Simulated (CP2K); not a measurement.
# Inner-shell spectrum of isobutane

Where do the core excitations of isobutane lie (C K edge), and which settings decide that?

Program: CP2K 2026.2. Level of theory: linear-response TDDFT with core-valence separation, all-electron GAPW. Results are calculated unless marked as measured.

## Step 1: Starting point

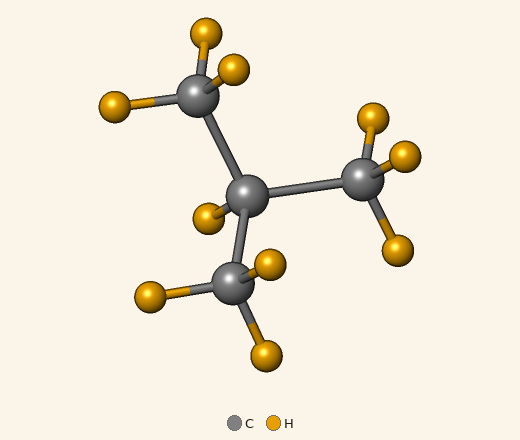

Start, viewed tilted; carbon grey, hydrogen orange.

Bond lengths: C1–C2 1.527 Å, C2–C3 1.527 Å, C2–C4 1.527 Å, C1–H5 1.095 Å, C1–H6 1.095 Å, C1–H7 1.095 Å, C2–H8 1.097 Å, C3–H9 1.095 Å, C3–H10 1.095 Å, C3–H11 1.095 Å, C4–H12 1.095 Å, C4–H13 1.095 Å, C4–H14 1.095 Å. Angles: C1–C2–C3 110.6°, C1–C2–C4 110.6°, C1–C2–H8 108.3°, C3–C2–C4 110.6°, C3–C2–H8 108.3°, C4–C2–H8 108.3°, C2–C1–H5 110.8°, C2–C1–H6 111.3°, C2–C1–H7 110.8°, H5–C1–H6 108.0°, H5–C1–H7 107.8°, H6–C1–H7 108.0°, C2–C3–H9 110.8°, C2–C3–H10 111.3°.

## Step 2: Relaxing the start structure

The start structure is a rough guess, built from the bonding pattern.

Input file run.inp:

```
&GLOBAL
  PROJECT mol
  RUN_TYPE GEO_OPT
  PRINT_LEVEL LOW
  PREFERRED_DIAG_LIBRARY SCALAPACK
&END GLOBAL
&MOTION
  &GEO_OPT
    OPTIMIZER BFGS
    MAX_ITER 60
    MAX_FORCE 6.0E-4
    MAX_DR 6.0E-3
    RMS_DR 3.0E-3
  &END GEO_OPT
&END MOTION
&FORCE_EVAL
  &DFT
    BASIS_SET_FILE_NAME BASIS_MOLOPT_UZH
    POTENTIAL_FILE_NAME POTENTIAL_UZH
    CHARGE 0
    &MGRID
      CUTOFF 320
      REL_CUTOFF 40
    &END MGRID
    &SCF
      EPS_SCF 1.0E-6
      MAX_SCF 60
    &END SCF
    &XC
      &XC_FUNCTIONAL PBE
      &END XC_FUNCTIONAL
    &END XC
  &END DFT
  &SUBSYS
    &CELL
      ABC 12 12 12
      PERIODIC XYZ
    &END CELL
    &TOPOLOGY
      &CENTER_COORDINATES
      &END CENTER_COORDINATES
    &END TOPOLOGY
    &COORD
      C    -0.036000    1.365400   -0.490400
      C     0.029400    0.120300    0.391300
      C     1.262400   -0.714100    0.051500
      C    -1.241300   -0.712800    0.239100
      H     0.861100    1.980200   -0.361800
      H    -0.115600    1.099700   -1.550100
      H    -0.903400    1.981100   -0.229700
      H     0.107900    0.441900    1.437100
      H     2.177600   -0.128200    0.187600
      H     1.234400   -1.062200   -0.986700
      H     1.328100   -1.592800    0.701700
      H    -1.210400   -1.591500    0.891900
      H    -2.125400   -0.126000    0.510000
      H    -1.368700   -1.060900   -0.791600
    &END COORD
    &KIND C
      BASIS_SET TZV2P-MOLOPT-PBE-GTH-q4
      POTENTIAL GTH-PBE-q4
    &END KIND
    &KIND H
      BASIS_SET TZV2P-MOLOPT-PBE-GTH-q1
      POTENTIAL GTH-PBE-q1
    &END KIND
  &END SUBSYS
&END FORCE_EVAL
```

Started as:

```
$ OMP_NUM_THREADS=2 cp2k.psmp -i run.inp -o run.out
```

Numbers of over 12 decimals in the logs are rounded to 6 here.

The log of the run:

```text
 [... set-up and first SCF ...]
    13 DIIS/Diag.  0.17E-06    1.3     0.00000035       -28.7202063444 -9.66E-13
  *** SCF run converged in    13 steps ***
  Electronic density on regular grids:        -26.0000000000       -0.0000000000
  Core density on regular grids:               25.9999999980       -0.0000000020
  Total charge density on r-space grids:       -0.0000000020
  Total charge density g-space grids:          -0.0000000020
  Overlap energy of the core charge distribution:               2.80923e-06
[...]
Total charge density on r-space grids:       -0.0000000021
  Total charge density g-space grids:          -0.0000000021
  Overlap energy of the core charge distribution:               2.43738e-06
  Self energy of the core charge distribution:                -67.389898
  Core Hamiltonian energy:                                     21.771483
  Hartree energy:                                              27.497834
  Exchange-correlation energy:                                -10.600046
  Total energy:                                               -28.720624
 ENERGY| Total FORCE_EVAL ( QS ) energy [hartree]            -28.720624
```

The job ended after 72 s (2 threads of Arm Neoverse V1, shared host; peak memory 0.99 GiB; 2 min of CPU time).

The optimisation converged. Bond lengths (Å): C1–C2 1.532, C2–C3 1.532, C2–C4 1.533, C–H 1.100 to 1.104.

## Step 3: C K edge, PBEh(45%), aug-cc-pVDZ

One atom of each bonding pattern is excited: C1 (bonded to C and 3 H), counted 3 times and C2 (bonded to 3 C and H).

Input file run.inp:

```
&GLOBAL
  PROJECT mol
  RUN_TYPE ENERGY
  PRINT_LEVEL LOW
  PREFERRED_DIAG_LIBRARY SCALAPACK
&END GLOBAL
&FORCE_EVAL
  &DFT
    BASIS_SET_FILE_NAME EMSL_BASIS_SETS
    POTENTIAL_FILE_NAME POTENTIAL
    AUTO_BASIS RI_XAS MEDIUM
    CHARGE 0
    &MGRID
      CUTOFF 300
      REL_CUTOFF 50
      NGRIDS 5
    &END MGRID
    &QS
      METHOD GAPW
    &END QS
    &POISSON
      PERIODIC NONE
      PSOLVER WAVELET
    &END POISSON
    &SCF
      SCF_GUESS ATOMIC
      EPS_SCF 1.0E-07
      MAX_SCF 60
    &END SCF
    &XC
      &XC_FUNCTIONAL
        &HYB_GGA_XC_PBEH
          _BETA 0.45
        &END HYB_GGA_XC_PBEH
      &END XC_FUNCTIONAL
      &HF
        FRACTION 0.45
        &MEMORY
          MAX_MEMORY 6000
        &END MEMORY
      &END HF
    &END XC
    &XAS_TDP
      &DONOR_STATES
        DEFINE_EXCITED BY_INDEX
        ATOM_LIST 1 2
        STATE_TYPES 1s 1s
        N_SEARCH 4
        LOCALIZE
      &END DONOR_STATES
      TAMM_DANCOFF T
      N_EXCITED 30
      GRID C 150 200
      &KERNEL
        RI_REGION 3
        &XC_FUNCTIONAL
          &HYB_GGA_XC_PBEH
            _BETA 0.45
          &END HYB_GGA_XC_PBEH
        &END XC_FUNCTIONAL
        &EXACT_EXCHANGE
          FRACTION 0.45
        &END EXACT_EXCHANGE
      &END KERNEL
    &END XAS_TDP
    &LOCALIZE
    &END LOCALIZE
  &END DFT
  &SUBSYS
    &CELL
      ABC 13 13 13
      PERIODIC NONE
    &END CELL
    &TOPOLOGY
      &CENTER_COORDINATES
      &END CENTER_COORDINATES
    &END TOPOLOGY
    &COORD
      C    -0.035165    1.375671   -0.487376
      C     0.028962    0.119305    0.387347
      C     1.269896   -0.716932    0.057819
      C    -1.248539   -0.715395    0.246202
      H     0.865892    1.994517   -0.368635
      H    -0.115285    1.103526   -1.552005
      H    -0.908055    1.995379   -0.235941
      H     0.108000    0.442786    1.439716
      H     2.192720   -0.132659    0.185425
      H     1.237412   -1.064483   -0.987152
      H     1.338893   -1.605047    0.702373
      H    -1.221234   -1.603395    0.894080
      H    -2.141326   -0.130192    0.509996
      H    -1.372170   -1.063080   -0.791846
    &END COORD
    &KIND C
      BASIS_SET aug-cc-pVDZ
      POTENTIAL ALL
    &END KIND
    &KIND H
      BASIS_SET aug-cc-pVDZ
      POTENTIAL ALL
    &END KIND
  &END SUBSYS
&END FORCE_EVAL
```

The log of the run:

```text
[banner, memory and clock lines left out]
 [... set-up lines ...]
 [... banner ...]
 TOTAL NUMBERS AND MAXIMUM NUMBERS
  Total number of            - Atomic kinds:                                   2
                             - Atoms:                                         14
                             - Shell sets:                                    82
                             - Shells:                                        86
                             - Primitive Cartesian functions:                138
                             - Cartesian basis functions:                    190
                             - Spherical basis functions:                    182
  Maximum angular momentum of the orbital basis functions:                     2
 SCF PARAMETERS         Density guess:                                    ATOMIC
                        max_scf:                                              60
                        max_scf_history:                                       0
                        max_diis:                                              4
                        eps_scf:                                        1.00E-07
                        eps_scf_history:                                0.00E+00
                        eps_diis:                                       1.00E-01
                        eps_eigval:                                     1.00E-05
                        level_shift [a.u.]:                             0.000000
                        Mixing method:                           DIRECT_P_MIXING
                        No outer SCF
 Extrapolation method: initial_guess
 Number of electrons:                                                         34
 Number of occupied orbitals:                                                 17
 Number of molecular orbitals:                                                17
 Number of orbital functions:                                                182
 Number of independent orbital functions:                                    182
 SCF WAVEFUNCTION OPTIMIZATION
  Step     Update method      Time    Convergence         Total energy    Change
     1 P_Mix/Diag. 0.40E+00   14.1     0.95265970      -159.2921430510 -1.59E+02
     2 P_Mix/Diag. 0.40E+00    3.5     0.48586991      -158.7064162620  5.86E-01
     3 P_Mix/Diag. 0.40E+00    3.5     0.23867745      -158.4714968493  2.35E-01
     4 P_Mix/Diag. 0.40E+00    3.4     0.11318241      -158.3761906730  9.53E-02
     5 P_Mix/Diag. 0.40E+00    3.5     0.06994998      -158.3359264766  4.03E-02
     6 DIIS/Diag.  0.38E-02    3.5     0.04562599      -158.3180118780  1.79E-02
     7 DIIS/Diag.  0.41E-03    3.5     0.00156343      -158.3003368519  1.77E-02
     8 DIIS/Diag.  0.25E-03    3.5     0.00098254      -158.3003373614 -5.09E-07
     9 DIIS/Diag.  0.93E-04    3.5     0.00058138      -158.3003374187 -5.74E-08
    10 DIIS/Diag.  0.40E-04    3.5     0.00021095      -158.3003374374 -1.87E-08
    11 DIIS/Diag.  0.76E-05    3.4     0.00000671      -158.3003374440 -6.55E-09
    12 DIIS/Diag.  0.59E-06    3.5     0.00000243      -158.3003374441 -1.31E-10
    13 DIIS/Diag.  0.24E-06    3.5     0.00000024      -158.3003374441 -1.76E-12
    14 DIIS/Diag.  0.12E-06    3.5     0.00000010      -158.3003374441  1.71E-13
    15 DIIS/Diag.  0.46E-07    3.5     0.00000002      -158.3003374441 -1.42E-13
  *** SCF run converged in    15 steps ***
  Electronic density on regular grids:        -26.4643647382        7.5356352618
  Core density on regular grids:               34.0000000000       -0.0000000000
  Hard and soft densities (Lebedev):         -188.7134558558     -181.1778203526
  Total Rho_soft + Rho1_hard - Rho1_soft      -34.0000002413
  Total charge density (r-space):              -0.0000002413
  Total Rho_soft + Rho0_soft (g-space):        -0.0000003048
  Overlap energy of the core charge distribution:               6.82336e-06
  Self energy of the core charge distribution:               -130.555726
  Core Hamiltonian energy:                                    -24.315895
  Hartree energy:                                              53.099376
  Exchange-correlation energy:                                 -6.431673
  Hartree-Fock Exchange energy:                               -10.926346
  GAPW| Exc from hard and soft atomic rho1:                    -7.917059
  GAPW| local Eh = 1 center integrals:                        -31.253023
  Total energy:                                              -158.300337
  !===========================================================================!
  !                              XAS TDP                                      !
  !    Starting TDDFPT driven X-rays absorption spectroscopy calculations     !
  !===========================================================================!
  # Create and initialize the XAS_TDP environment
 LOCALIZE| The spread relative to a set of orbitals is computed
 LOCALIZE| Orbitals to be localized: Those with index between          1 and        4
 LOCALIZE| Spread defined by the Berry phase operator
 LOCALIZE| Optimal unitary transformation generated by Jacobi algorithm
  XAS_TDP| Reference calculation: Restricted Closed-Shell Kohn-Sham
  XAS_TDP| Tamm-Dancoff Approximation (TDA): On
  XAS_TDP| Transition Dipole Representation: VELOCITY
  XAS_TDP| EPS_PGF_XAS: 1.0E-05 (= EPS_PGF_ORB)
  XAS_TDP| EPS_FILTER: 1.0E-10
  XAS_TDP| Radial Grid(s) Info: Kind,  na,  nr
                                   C, 150, 200
  XAS_TDP| RI Region's Radius:  3.00 Ang
  XAS_TDP| XC Kernel Functional(s) used for the kernel:
 [... set-up lines ...]
  XAS_TDP| Exact Exchange Kernel: Yes
  EXACT_EXCHANGE| Scale: 0.450
  EXACT_EXCHANGE| Potential : Coulomb
  EXACT_EXCHANGE| EPS_SCREENING: 1.0E-08
  XAS_TDP| Overlap matrix occupation:  1.00
  # Localizing core orbitals for better identification
    Spread Functional     sum_in -w_i ln(|z_in|^2)    sum_in w_i(1-|z_in|^2)
                          sum_in w_i(1-|z_in|^2)/n
    Initial Spread (Berry) :                16.0176023300       14.6787656210
                                             3.6696914052
    Localization by iterative Jacobi rotation
    Localization  for spin   1 converged in      3 iterations
    Spread Functional     sum_in -w_i ln(|z_in|^2)    sum_in w_i(1-|z_in|^2)
                          sum_in w_i(1-|z_in|^2)/n
    Total Spread (Berry) :                   0.3936754504        0.3932533360
                                             0.0983133340
  # Diagonalize localized MOs wrt the KS matrix in the subspace of each excited
    atom for better donor state identification.
  # Assign the relevant subset of the    4  lowest energy MOs to excited atoms
                    Associated    Associated        Distance to   MO spread (Ang^2)
  Spin  MO index    atom index     atom kind    MO center (Ang)   -w_i ln(|z_ij|^2)
     1         1             2             C          5.656E-06           2.755E-02
     1         2             1             C          2.483E-05           2.756E-02
  # Integrating the xc kernel on the atomic grids ...
      Excited atom, natoms in RI_REGION:
                 1                   12
                 2                   14
  # Computing the RI 3-center Coulomb integrals ...
  # Computing the RI 3-center Exchange integrals for batch    1(/   1) of 2 atoms of kind: C
  # Start of calculations for donor state of type 1s for atom   1 of kind C
    The following localized MO(s) have been associated with the donor state(s)
    based on the overlap with the components of a minimal STO basis:
                                             Spin   MO index     overlap(sum)
                                                1          2          0.99028
    The next best overlap for spin 1 is 0.00000 for MO with index    1
    Mulliken population analysis retricted to the associated MO(s) yields:
                                                  Spin  MO index     charge
                                                     1         2      0.990
    Calculations done:
    First singlet XAS excitation energy (eV):                283.441906
  # Start of calculations for donor state of type 1s for atom   2 of kind C
    The following localized MO(s) have been associated with the donor state(s)
    based on the overlap with the components of a minimal STO basis:
                                             Spin   MO index     overlap(sum)
                                                1          1          0.98851
    The next best overlap for spin 1 is 0.00000 for MO with index    1
    Mulliken population analysis retricted to the associated MO(s) yields:
                                                  Spin  MO index     charge
                                                     1         1      0.988
    Calculations done:
    First singlet XAS excitation energy (eV):                283.964785
  !===========================================================================!
  !     End of TDDFPT driven X-rays absorption spectroscopy calculations      !
  !===========================================================================!
 ENERGY| Total FORCE_EVAL ( QS ) energy [hartree]           -158.300337
```

Wall time 74 s (2 threads); peak memory 1.9 GiB.

182 basis functions. The leading line of an atom is its first one with 35 % of the strongest within 2.5 eV of its lowest line over the strength cut. The first lines with a strength over 0.0015, states within 0.01 eV together:

```csv
atom,energy (eV),states,"strength, one atom"
"C1 (bonded to C and 3 H), 3 alike",283.44,1,0.0064
,284.15,1,0.0150
,284.24,1,0.0180
,285.04,1,0.0055
,285.10,1,0.0046
,285.27,1,0.0030
,285.54,1,0.0016
C2 (bonded to 3 C and H),283.96,1,0.0121
,284.81,1,0.0020
,285.06,2,0.0044
,285.66,2,0.0110
,286.36,1,0.0050
,286.75,1,0.0166
,286.83,3,0.0094
```

On this uncorrected scale the thresholds (GW2X ionisation energy less its shift, from the run below) lie at C1 285.4 and C2 285.9 eV; lines above them are discretised continuum.

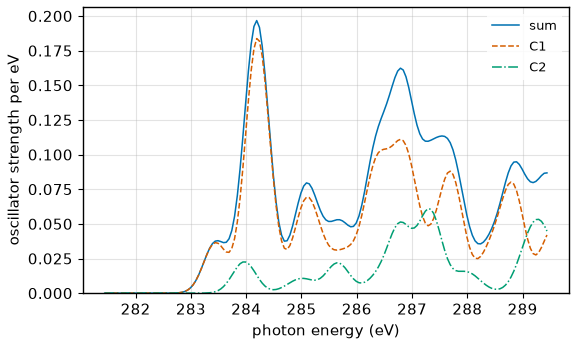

The C K spectrum of all atoms, Gaussian full width 0.5 eV.

## Step 4: GW2X correction, C K edge

Changed: GW2X switched on. The orbitals of the earlier run with this functional and basis are copied in, so most of the SCF is skipped.

run.inp: that of step 3 with these lines changed.

```diff
@@ -25,3 +25,3 @@
     &SCF
-      SCF_GUESS ATOMIC
+      SCF_GUESS RESTART
       EPS_SCF 1.0E-07
@@ -64,2 +64,4 @@
       &END KERNEL
+      &GW2X
+      &END GW2X
     &END XAS_TDP
```

The log of the run:

```text
 [... SCF ...]
 Total energy:                                              -158.300337
 [...]
  # Start of calculations for donor state of type 1s for atom   1 of kind C
    The following localized MO(s) have been associated with the donor state(s)
    based on the overlap with the components of a minimal STO basis:
                                             Spin   MO index     overlap(sum)
                                                1          2          0.99028
    The next best overlap for spin 1 is 0.00000 for MO with index    1
    Mulliken population analysis retricted to the associated MO(s) yields:
                                                  Spin  MO index     charge
                                                     1         2      0.990
    - GW2X correction for donor MO with spin  1 and MO index    2:
                             iteration                convergence (eV)
                                     1                       11.413521
                                     2                        1.397154
                                     3                        0.010035
                                     4                        0.000000
      Final GW2X shift for this donor MO (eV):   6.269981
    Calculations done:
    First singlet XAS excitation energy (eV):                289.711887
    Ionization potentials for XPS (GW2X):                    291.654250
  # Start of calculations for donor state of type 1s for atom   2 of kind C
    The following localized MO(s) have been associated with the donor state(s)
    based on the overlap with the components of a minimal STO basis:
                                             Spin   MO index     overlap(sum)
                                                1          1          0.98851
    The next best overlap for spin 1 is 0.00000 for MO with index    1
    Mulliken population analysis retricted to the associated MO(s) yields:
                                                  Spin  MO index     charge
                                                     1         1      0.988
    - GW2X correction for donor MO with spin  1 and MO index    1:
                             iteration                convergence (eV)
                                     1                       11.750355
                                     2                        1.483524
                                     3                        0.011277
                                     4                        0.000001
      Final GW2X shift for this donor MO (eV):   5.838665
    Calculations done:
    First singlet XAS excitation energy (eV):                289.803451
    Ionization potentials for XPS (GW2X):                    291.703897
  !===========================================================================!
  !     End of TDDFPT driven X-rays absorption spectroscopy calculations      !
  !===========================================================================!
 ENERGY| Total FORCE_EVAL ( QS ) energy [hartree]           -157.306028
```

It took 28 s on 2 threads; peak memory 1.9 GiB.

The closing ENERGY line (-157.306 Ha) differs from the SCF total energy (-158.300 Ha); it is printed after the GW2X step and isn't used here.

Against PBEh(45%) in aug-cc-pVDZ, the leading lines move by +6.27 eV (C1, to 289.71) and +5.84 eV (C2, to 289.80).

```csv
atom,GW2X shift (eV),core ionisation energy (eV),leading line (eV),term value (eV)
C1,6.27,291.65,289.71,1.94
C2,5.84,291.70,289.80,1.90
```

[end of part 1 of 2]

[Banner, clock and machine lines of the logs are left out without a mark of their own.]

[Logs are printed without paths, hosts, clocks, repeated set-up lines and the standing remarks that a program may print on its own settings, such as how far it seeks lower states.]

[Hosts, paths, dates, database ids (printed as entryN), source tags and the programs' standing remarks are cut or masked in the printed files.]
